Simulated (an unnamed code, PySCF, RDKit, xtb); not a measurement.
**Which structure has the formula C2H2OSn+?**

Only the formula C2H2OSn+ is given (charge +1, odd number of electrons). Aim: find the structure of lowest free energy at 298.15 K, then its properties.

The funnel: GFN2-xTB relaxations, single points with a density functional, relaxations at r2SCAN-D4/def2-SVP, harmonic vibrations, and a last energy at a higher level. All values are calculated.

3 further runs of the same task are left out: 1 that didn't finish, 2 set aside as unsound or not needed.

**1. Candidates**

A program enumerates the bonding patterns with one Lewis structure each (two rings at most, one unusual centre or charged pair), with their diastereomers. O–O, O–halogen and N–halogen bonds and N–N–N chains are not drawn. That gives 83 candidates.

c017 O=[C]1[CH][SnH+]1; c028 [C]1=[CH][Sn][OH+]1; c054 [CH+]=[SnH][C]=O; c062 [OH+]=[C][CH]=[Sn]; c074 [CH]1=[C]2[OH+][Sn]12; c086 [CH]=C[O+]=[Sn]; c087 [CH+]=[Sn]1[CH][O]1; c089 [OH][SnH]1[C]=[C+]1; c107 [CH]=[O+][CH]=[Sn]; c111 [C]1=[Sn+][CH2]O1; c113 [C]1=[C]2[SnH2][O+]12; c145 [O][C@@H]1[CH]=[Sn+]1; c147 [C]1=[CH][SnH+][O]1; c160 [CH]=[C]1[OH+][Sn]1; c167 [C]1=[Sn]2[OH+][C@H]12; c178 C#C[O+]=[SnH]; c190 [C]1=[O+][Sn][CH2]1; c201 [C]#[C][Sn][OH2+]; c207 [CH2]1[C]2[O][Sn+]12; c228 [O][CH+][CH]=[Sn]; c230 O=[C][CH]=[SnH+]; c255 [C+]#[Sn][O][CH2]; c263 C=[C][O+]=[Sn]; c265 [C+]#[Sn][CH]O; c280 [CH]1[O+]2[CH]=[Sn]12; c297 [CH]=[C]1[O][SnH+]1; c350 [SnH+]=[C]1[CH]O1; c357 [CH]1[CH]=[Sn+][O]1; c365 [CH]=[CH][Sn+]=[O]; c370 [C]1=[C]2[OH+][Sn@H]12; c371 [CH+]1[C]2[O][Sn@H]12; c381 O1[C]2[SnH+][C@H]12; c393 [C]#C[OH+][SnH]; c410 [CH]1O[CH]=[Sn+]1; c437 C#[C][SnH+][O]; c442 [CH]1[C@@H]2[O][Sn+]12; c464 [O][C@@H]1[C+]=[SnH]1; c466 [CH2]O[C]#[Sn+]; c469 C1[C]2=[Sn][O+]12; c500 [C]1=[Sn+][O]C1; and 43 more.

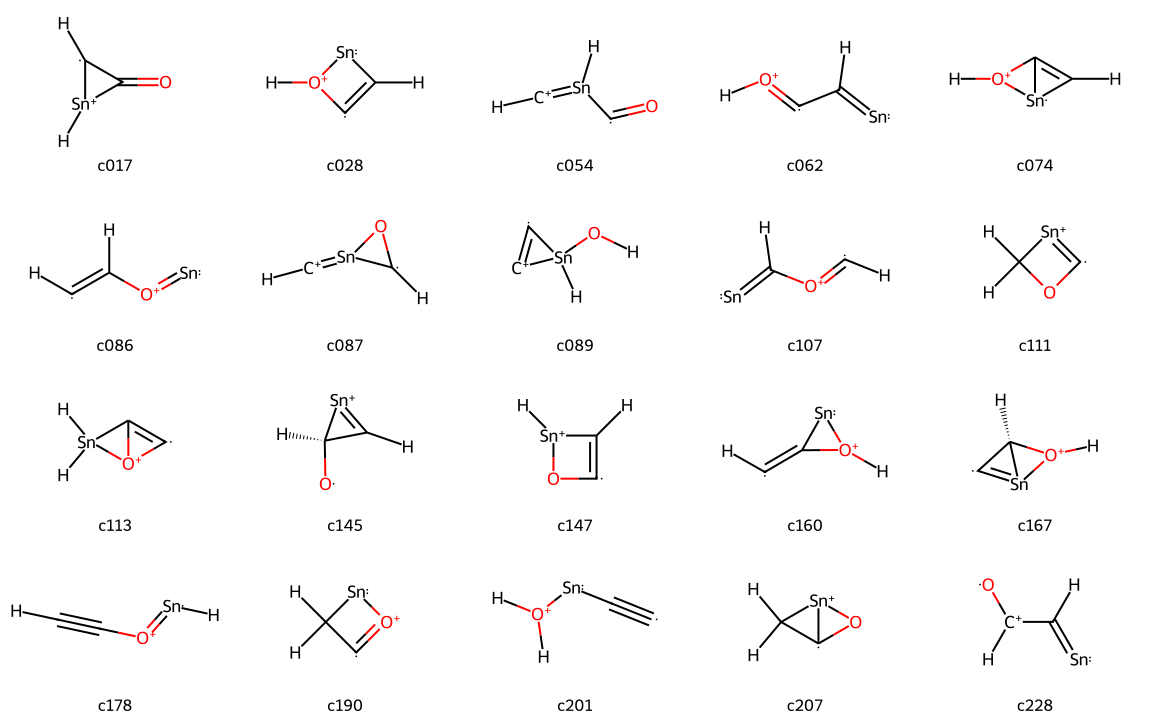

Structural formulas of the candidates (the first 20).

Candidates are built by distance geometry, with a force field where one applies, in up to four conformers (letters a to d). 6 starts with atoms placed at random are added, to find patterns that the rules miss.

**2. Cheap relaxation of all starts**

All 96 starts are relaxed the same way. One of them, c859a (enumerated, embedded by distance geometry and UFF), in full:

Contents of start.xyz:

```xyz
6
c859a
C     -0.766509     0.785935    -1.221094
C     -0.941237     1.839068    -1.990400
O     -1.694350     0.792511    -2.175222
Sn    -1.716521     0.957425     0.729074
H     -2.268388    -0.646528     1.252732
H      0.109094     0.175129    -1.425215
```

Launch:

```bash
$ xtb start.xyz --gfn 2 --opt --chrg 1 --uhf 1
```

The log of the run, shortened:

```text
* xtb version 6.7.1
[...]
          :  # basis functions                  24          :
[...]
          :  # electrons                        19          :
[...]
          :  Hamiltonian                  GFN2-xTB          :
[...]
          :  net charge                          1          :
          :  unpaired electrons                  1          :
[...]
   *** convergence criteria satisfied after 23 iterations ***
[...]
   *** GEOMETRY OPTIMIZATION CONVERGED AFTER 47 ITERATIONS ***
[...]
   *** convergence criteria satisfied after 3 iterations ***
[...]
         ::                     SUMMARY                     ::
         :::::::::::::::::::::::::::::::::::::::::::::::::::::
         :: total energy             -10.878081144163 Eh    ::
         :: gradient norm              0.000434573907 Eh/a0 ::
         :: HOMO-LUMO gap              2.404175584954 eV    ::
         ::.................................................::
         :: SCC energy               -10.963337876670 Eh    ::
         :: -> isotropic ES            0.058624676038 Eh    ::
         :: -> anisotropic ES         -0.011403213603 Eh    ::
         :: -> anisotropic XC         -0.013102203852 Eh    ::
         :: -> dispersion             -0.003034378940 Eh    ::
         :: repulsion energy           0.085256732507 Eh    ::
         :: add. restraining           0.000000000000 Eh    ::
         :: total charge               1.000000000000 e     ::
         :::::::::::::::::::::::::::::::::::::::::::::::::::::
[...]
        10        1.0000           -0.5665031             -15.4153 (HOMO)
        11                         -0.4781513             -13.0112 (LUMO)
[...]
          | TOTAL ENERGY              -10.878081144163 Eh   |
          | GRADIENT NORM               0.000434573907 Eh/α |
          | HOMO-LUMO GAP               2.404175584954 eV   |
           -------------------------------------------------
[...]
```

**3. What the search left**

96 of the 96 relaxations converged; 53 ended on a minimum already found. 43 distinct structures remain, the lowest 22 here:

```csv
label,start,SMILES after,spin,energy (kcal/mol),note
c263a,drawn,[CH2][C][O][Sn] ‡,doublet,0.0,
c782a,drawn,[O][C][CH2][Sn] ‡,doublet,7.0,bonds changed
c875a,drawn,[CH2][C]1[O][Sn]1 ‡,doublet,10.2,bonds changed
c464a,drawn,[H].[O][C][CH][Sn] ‡,doublet,12.8,fell apart
c086a,drawn,[CH]1[CH][Sn][O]1 ‡,doublet,15.8,bonds changed
c297a,drawn,[CH][C][O][Sn].[H] ‡,doublet,15.9,fell apart
c371a,drawn,[O][C][CH][SnH] ‡,doublet,16.7,bonds changed
c190a,drawn,[C]1[CH2][Sn][O]1 ‡,doublet,18.9,
c062a,drawn,[OH][C][CH][Sn] ‡,doublet,22.6,
c723,random,[OH][CH][C][Sn] ‡,doublet,22.9,
c601a,drawn,[OH][CH][C][Sn] ‡,doublet,25.6,
c086b,drawn and random,[CH]=C[O+]=[Sn],doublet,27.5,
c111a,drawn,[Sn][C]1[CH2][O]1 ‡,doublet,29.0,bonds changed
c767a,drawn and random,[H].[OH][C][C][Sn] ‡,doublet,30.1,fell apart
c160a,drawn,[CH][C][OH][Sn] ‡,doublet,32.4,bonds changed
c991a,drawn and random,[CH][C][Sn][OH] ‡,doublet,34.1,bonds changed
c228a,drawn,[O][CH][CH][Sn] ‡,doublet,34.4,
c783a,drawn,[CH2][Sn].[C][O] ‡,doublet,40.9,fell apart
c701a,drawn and random,[CH]1[C@@H]2[Sn][O+]12,doublet,41.8,
c466a,drawn,[CH2][O][C][Sn] ‡,doublet,42.7,
c107b,drawn,[CH]1[O][CH][Sn]1 ‡,doublet,53.7,bonds changed
c201a,drawn,[C][C][Sn].[OH2] ‡,doublet,54.4,loosely bound
```

‡ marks the bonded skeleton alone, with all bonds drawn single: no Lewis structure was assigned that passes a check against the bond lengths.

GFN2-xTB has no spin polarisation, so it can't rank spin states and is rough for open shells.

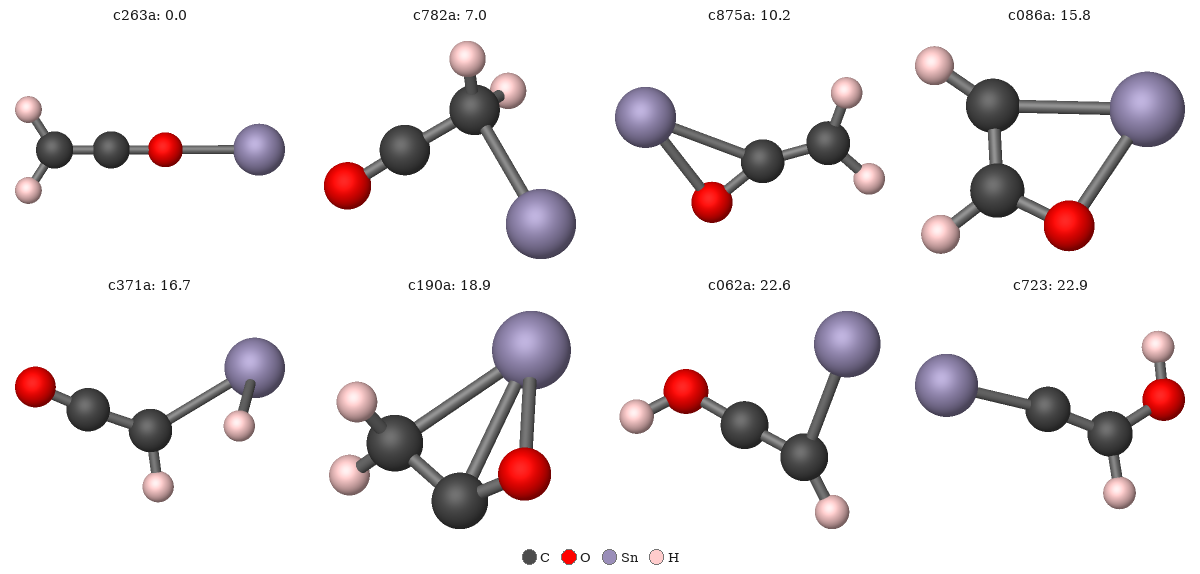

The 8 lowest minima that did not fall apart, with their GFN2-xTB energies in kcal/mol.

**4. Second filter: single points**

A choice of the minima (the low ones first, few conformers of a pattern, up to a cap) and the lowest that fell apart get a single point at r2SCAN-D4/def2-SVP on the tight-binding geometry, and one at HF/STO-3G for comparison. The first, c263a:

Contents of input.yaml:

```yaml
basis:
  gaussian:
    orbitals: def2-SVP
crystal:
  periodic: [false, false, false]
  atoms:
    - {symbol: C, position_ang: [-0.763352, -1.583680, 0.141609]}
    - {symbol: C, position_ang: [-0.753833, -0.311937, 0.079504]}
    - {symbol: O, position_ang: [-0.744453, 0.903018, 0.020439]}
    - {symbol: Sn, position_ang: [-0.728458, 3.007622, -0.080250]}
    - {symbol: H, position_ang: [0.095772, -2.190733, -0.113248]}
    - {symbol: H, position_ang: [-1.630128, -2.151537, 0.453100]}
total_charge: 1
magnetization:
  spin_polarized: true
  initial_magnetization: 1
hamiltonian:
  xc: {name: r2SCAN}
  dispersion: d4
scf:
  lower_state_search: "off"
```

Launch:

```bash
$ dft run input.yaml --threads 1 --pin off --max-ram 2610MiB --events-out events.jsonl --progress --plain --runs-dir runs
```

The log of the run, shortened:

```text
Warning: RAYON_NUM_THREADS=1 ignored (pool sized by the plan → 1); use --threads N
Functional definition: r2SCAN
  name "r2SCAN"
[...]
866 factors; their error is unknown
[...]
mean field -9972.90432091 eV, -366.4974739162 hartree, gradient 8.0e-6 eV, S^2 0.757743; 0 other end points of the search recorded, 0 dependent functions left out
reference -9972.90433399 eV, -366.4974743970 hartree; 22, 21 occupied and 56, 57 virtual orbitals, 866 factors
Total energy: -9972.92895889 eV, -366.4983793453 hartree
Checks for a lower state left out: stability, starts, cluster_reference, orbital_swaps, neighbouring_geometries, increment
```

It took 4.8 s on 1 thread of Arm Neoverse V1, shared host.

Relative energies in kcal/mol, each column from its lowest structure that stays in one piece:

```csv
label,SMILES,spin,GFN2-xTB,HF/STO-3G,r2SCAN-D4/def2-SVP
c782a,[O][C][CH2][Sn] ‡,doublet,7.0,17.3,0.0
c263a,[CH2][C][O][Sn] ‡,doublet,0.0,15.0,8.2
c086a,[CH]1[CH][Sn][O]1 ‡,doublet,15.8,0.0,18.7
c190a,[C]1[CH2][Sn][O]1 ‡,doublet,18.9,19.8,19.6
c875a,[CH2][C]1[O][Sn]1 ‡,doublet,10.2,33.2,21.7
c062a,[OH][C][CH][Sn] ‡,doublet,22.6,50.4,29.5
c723,[OH][CH][C][Sn] ‡,doublet,22.9,36.2,30.4
c601a,[OH][CH][C][Sn] ‡,doublet,25.6,32.9,30.4
c086b,[CH]=C[O+]=[Sn],doublet,27.5,27.1,37.3
c111a,[Sn][C]1[CH2][O]1 ‡,doublet,29.0,29.7,40.2
c371a,[O][C][CH][SnH] ‡,doublet,16.7,73.2,41.8
c228a,[O][CH][CH][Sn] ‡,doublet,34.4,30.3,42.9
c160a,[CH][C][OH][Sn] ‡,doublet,32.4,43.1,51.0
c464a,[H].[O][C][CH][Sn] ‡,doublet,12.8,105.8,64.1
c991a,[CH][C][Sn][OH] ‡,doublet,34.1,105.9,88.3
```

‡ marks the bonded skeleton alone, with all bonds drawn single: no Lewis structure was assigned that passes a check against the bond lengths.

**5. Third filter: density-functional geometries**

4 candidates are relaxed at r2SCAN-D4/def2-SVP (chosen among the lowest in one piece). The first, c782a:

Contents of input.yaml:

```yaml
crystal:
  periodic: [false, false, false]
  atoms:
    - {symbol: C, position_ang: [-1.132404, -0.175087, -0.322548]}
    - {symbol: C, position_ang: [-0.987167, 1.110156, -0.735746]}
    - {symbol: O, position_ang: [-1.283305, -1.255171, -0.007085]}
    - {symbol: Sn, position_ang: [-2.632321, 0.949909, -2.532442]}
    - {symbol: H, position_ang: [-1.289386, 1.859218, 0.009355]}
    - {symbol: H, position_ang: [0.009179, 1.343426, -1.135923]}
basis:
  gaussian: {orbitals: def2-SVP}
total_charge: 1
magnetization: {spin_polarized: true, initial_magnetization: 1}
hamiltonian: {xc: {name: r2SCAN}, dispersion: d4}
relax: {f_tol: 0.003}
```

Launch:

```bash
$ dft run input.yaml --threads 1 --pin off --max-ram 2610MiB --events-out events.jsonl --progress --plain --runs-dir runs
```

The log of the run, shortened:

```text
Warning: RAYON_NUM_THREADS=1 ignored (pool sized by the plan → 1); use --threads N
[...]
[... 2 set-up lines as earlier in the session ...]
[...]
866 factors; their error is unknown
[...]
mean field -9973.25622540 eV, -366.5104061674 hartree, gradient 2.5e-6 eV, S^2 0.754923; 3 other end points of the search recorded, 0 dependent functions left out
[...]
reference -9973.25623690 eV, -366.5104065903 hartree; 22, 21 occupied and 56, 57 virtual orbitals, 866 factors
[...]
Atom 1 at    -1.037832     1.046450    -0.765100 Å, force     0.001258     0.002556     0.000276 eV/Å
Atom 2 at    -1.162446    -1.287014     0.144494 Å, force     0.000298    -0.000247     0.000395 eV/Å
Atom 3 at    -2.630103     1.194754    -2.639588 Å, force    -0.000298    -0.000046    -0.000315 eV/Å
Atom 4 at    -1.363714     1.808203    -0.035447 Å, force    -0.000371    -0.001182    -0.000043 eV/Å
Atom 5 at    -0.049052     1.286629    -1.193455 Å, force    -0.000495    -0.001145     0.000086 eV/Å
Dipole moment:     0.357828     0.170539     0.329420 e Å
```

Wall time 2.7 min (1 thread of Arm Neoverse V1, shared host).

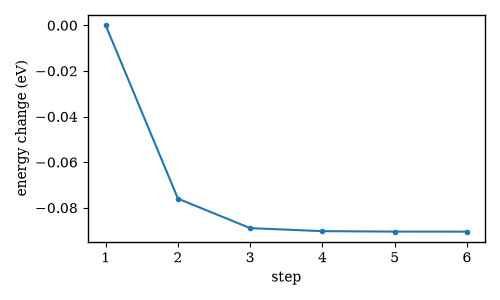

Energy along the run, all evaluated steps.

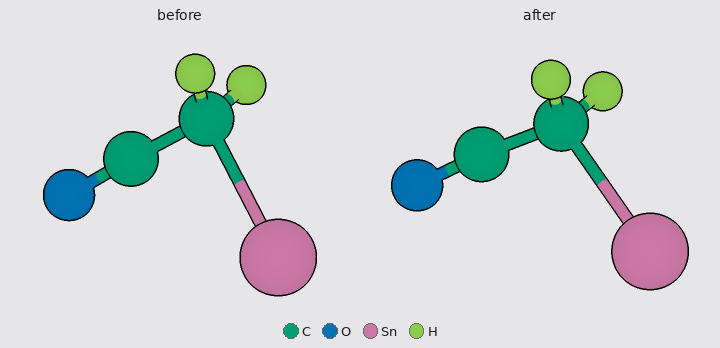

Before and after, at one scale.

After the run. Bond lengths: C1–C2 1.370 Å, C1–O3 1.139 Å, C2–Sn4 2.464 Å, C2–H5 1.104 Å, C2–H6 1.104 Å. Angles: C1–C2–Sn4 109.5°, C2–C1–O3 175.5°, C1–C2–H5 111.9°, C1–C2–H6 111.9°, Sn4–C2–H5 105.7°, Sn4–C2–H6 105.7°, H5–C2–H6 111.8°.

**6. The relaxed candidates**

```csv
label,spin,r2SCAN-D4/def2-SVP (kcal/mol),"r2SCAN-D4/def2-SVP, relaxed (kcal/mol)",time
c782a,doublet,0.0,0.0,2.7 min
c263a,doublet,8.2,7.7,97 s
c086a,doublet,18.7,15.0,2.2 min
c190a,doublet,19.6,20.4,2 min
```

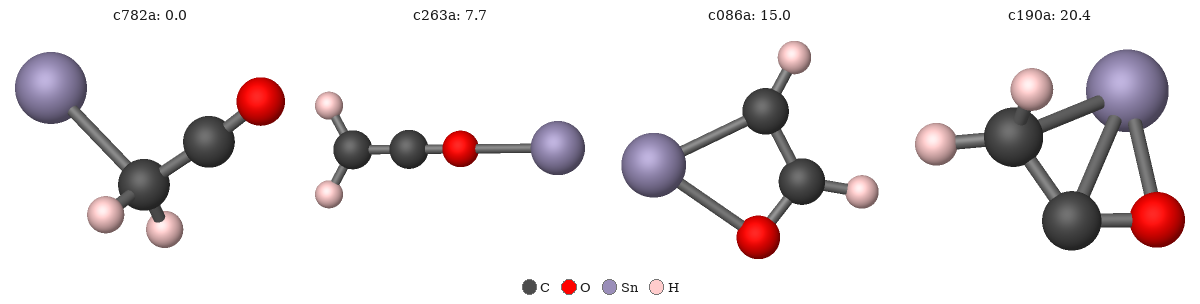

The relaxed structures, with energies at r2SCAN-D4/def2-SVP in kcal/mol.

**7. Harmonic analysis of the finalists**

The lowest few in one piece go on as finalists (c190a drops out). Harmonic vibrations at r2SCAN-D4/def2-SVP test each finalist and give the zero-point energy and the thermal terms. The first, c782a:

Contents of input.yaml:

```yaml
basis:
  gaussian:
    orbitals: def2-SVP
crystal:
  periodic: [false, false, false]
  atoms:
    - {symbol: C, position_ang: [-1.072258, -0.216570, -0.235293]}
    - {symbol: C, position_ang: [-1.037832, 1.046450, -0.765100]}
    - {symbol: O, position_ang: [-1.162446, -1.287014, 0.144494]}
    - {symbol: Sn, position_ang: [-2.630103, 1.194754, -2.639588]}
    - {symbol: H, position_ang: [-1.363714, 1.808203, -0.035447]}
    - {symbol: H, position_ang: [-0.049052, 1.286629, -1.193455]}
total_charge: 1
magnetization:
  spin_polarized: true
  initial_magnetization: 1
hamiltonian:
  xc: r2scan
  dispersion: d4
scf:
  lower_state_search: "off"
phonons: {}
```

Launch:

```bash
$ dft run input.yaml --threads 1 --pin off --max-ram 2610MiB --events-out events.jsonl --progress --plain --runs-dir runs
```

The log of the run, shortened:

```text
Warning: RAYON_NUM_THREADS=1 ignored (pool sized by the plan → 1); use --threads N
[... 2 set-up lines as earlier in the session ...]
[...]
866 factors; their error is unknown
[...]
mean field -9973.34698177 eV, -366.5137414025 hartree, gradient 3.8e-6 eV, S^2 0.754985; 0 other end points of the search recorded, 0 dependent functions left out
[...]
reference -9973.34699318 eV, -366.5137418221 hartree; 22, 21 occupied and 56, 57 virtual orbitals, 866 factors
[...]
Atom 4 at    -1.363714     1.808203    -0.035447 Å, force    -0.000384    -0.001186    -0.000039 eV/Å
Atom 5 at    -0.049052     1.286629    -1.193455 Å, force    -0.000510    -0.001161     0.000084 eV/Å
Dipole moment:     0.357827     0.170542     0.329417 e Å
Vibrations: 96.55 286.04 367.94 456.67 563.71 864.96 1047.10 1077.58 1340.04 2293.51 3067.04 3149.11 cm⁻¹, zero-point energy 0.905720 eV
Checks for a lower state left out: stability, starts, cluster_reference, orbital_swaps, neighbouring_geometries, increment
```

Run time: 2.7 min. Hardware: 1 thread of Arm Neoverse V1, shared host.

**8. Zero-point energy and free-energy terms**

At 298.15 K and 1 atm, ideal gas, rigid rotor and harmonic oscillator:

```csv
label,SMILES,spin,point group,lowest mode (cm⁻¹),zero-point (kcal/mol),G − E (kcal/mol)
c782a,[O][C][CH2][Sn] ‡,doublet,Cs,97,20.9,1.7
c263a,[CH2][C][O][Sn] ‡,doublet,–,36,19.8,-0.3
c086a,[CH]1[CH][Sn][O]1 ‡,doublet,Cs,100,20.6,1.8
```

Chiral structures get −RT ln 2 for their mirror image.

‡ marks the bonded skeleton alone, with all bonds drawn single: no Lewis structure was assigned that passes a check against the bond lengths.

**9. The final energy**

Single points at CCSD(T)/def2-SVP + MP2/def2-TZVPP - MP2/def2-SVP on the refined geometries decide the order.

c782a, CCSD(T)/def2-SVP:

input.yaml, as its differences from that of step 7:

```diff
@@ -16,7 +16,6 @@
   initial_magnetization: 1
-hamiltonian:
-  xc: r2scan
-  dispersion: d4
+correlation:
+  method: ccsd_t
+  frozen_orbitals: {O: 1, Sn: 4, H: 0, C: 1}
 scf:
-  lower_state_search: "off"
-phonons: {}
+  omitted_lower_state_checks: [cluster_reference]
```

Launch:

```bash
$ dft run input.yaml --threads 1 --pin off --max-ram 2610MiB --events-out events.jsonl --progress --plain --runs-dir runs
```

The log of the run, shortened:

```text
Warning: RAYON_NUM_THREADS=1 ignored (pool sized by the plan → 1); use --threads N
Functional definition: HF
  name "HF"
[...]
868 factors; integrals over basis functions are off by at most 1.0e-3 eV
[...]
mean field -9924.76101819 eV, -364.7282401740 hartree, gradient 2.7e-6 eV, S^2 0.761995; 7 other end points of the search recorded, 0 dependent functions left out
7 core orbitals not correlated: weight in the atoms' cores, before any rotation towards them, 1.000 or more for the frozen orbitals, at most 0.000 for the correlated occupied ones
reference -9924.76101819 eV, -364.7282401740 hartree; 15, 14 occupied and 56, 57 virtual orbitals, 868 factors
second order -13.64575199 eV of doubles, -0.00000000 eV of singles
cycle   1  -13.63572506 eV  change    1.0e-2 eV  update   1.2e-1
[...]
cycle  11  -14.27757839 eV  change   -2.2e-5 eV  update   3.1e-5
perturbative correction -0.56718607 eV, -0.0208437037 hartree
Total energy: -9939.60578265 eV, -365.2737752057 hartree
Checks for a lower state left out: cluster_reference
```

It took 34 s on 1 thread of Arm Neoverse V1, shared host; peak memory 0.51 GiB.

**10. c782a at MP2/def2-TZVPP**

Contents of input.yaml:

```yaml
crystal:
  periodic: [false, false, false]
  atoms:
    - symbol: C
      position_ang: [-1.072258, -0.216570, -0.235293]
    - symbol: C
      position_ang: [-1.037832, 1.046450, -0.765100]
    - symbol: O
      position_ang: [-1.162446, -1.287014, 0.144494]
    - symbol: Sn
      position_ang: [-2.630103, 1.194754, -2.639588]
    - symbol: H
      position_ang: [-1.363714, 1.808203, -0.035447]
    - symbol: H
      position_ang: [-0.049052, 1.286629, -1.193455]
basis:
  gaussian: {orbitals: def2-TZVPP}
correlation: {method: mp2, frozen_orbitals: {O: 1, Sn: 4, H: 0, C: 1}}
magnetization: {spin_polarized: true, initial_magnetization: 1}
total_charge: 1
```

Launch:

```bash
$ dft run input.yaml --threads 1 --pin off --max-ram 2610MiB --events-out events.jsonl --progress --plain --runs-dir runs
```

The log of the run, shortened:

```text
Warning: RAYON_NUM_THREADS=1 ignored (pool sized by the plan → 1); use --threads N
[... 2 set-up lines as earlier in the session ...]
[...]
1226 factors; integrals over basis functions are off by at most 8.8e-4 eV
[...]
mean field -9929.84163040 eV, -364.9149492289 hartree, gradient 1.8e-6 eV, S^2 0.764583; 7 other end points of the search recorded, 0 dependent functions left out
7 core orbitals not correlated: weight in the atoms' cores, before any rotation towards them, 1.000 or more for the frozen orbitals, at most 0.000 for the correlated occupied ones
reference -9929.84163040 eV, -364.9149492289 hartree; 15, 14 occupied and 149, 150 virtual orbitals, 1226 factors
second order -21.95548532 eV of doubles, -0.00000000 eV of singles
Total energy: -9951.79711572 eV, -365.7217984325 hartree
```

Wall time 59 s (1 thread of Arm Neoverse V1, shared host).

(Part 1 of 2 ends here.)
